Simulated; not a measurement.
# Where the states of amorphous Ge₁₉.₇S₇₀.₅Sb₉.₈ lie

Amorphous Ge₁₉.₇S₇₀.₅Sb₉.₈. The cell has 122 atoms. It was melted and quenched with a machine-learned potential, then relaxed with the functional used here. Computed with PBE (a plane-wave cutoff of 420 eV and the Γ point alone). The curves show what each element contributes.

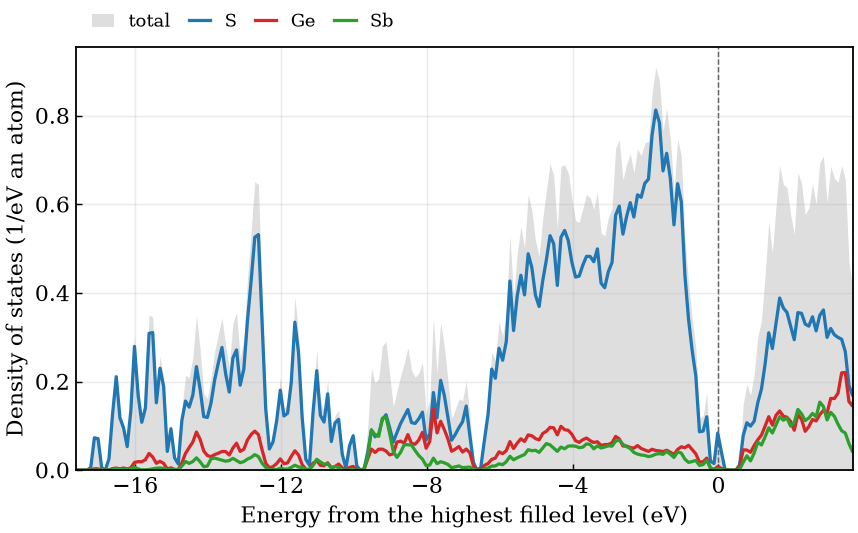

The gap between the highest filled and the lowest empty level is 0.7 eV. Only the Γ point was run; other k-points may narrow this a little. The uppermost 1.5 eV of filled states are mostly S p (about 85 %). Gaps from PBE are as a rule too small. Spin–orbit coupling is left out. Another cell of the same composition would give somewhat different levels, above all at the edges of the gap, where single levels can stand apart from the rest.

Cost of the run (SCF and DOS, PBE, Ge12Sb6S43, 122 atoms, k-mesh 1×1×1, cutoff 420 eV): 1.8 min of wall time on 4 threads of Arm Neoverse V1, shared host.
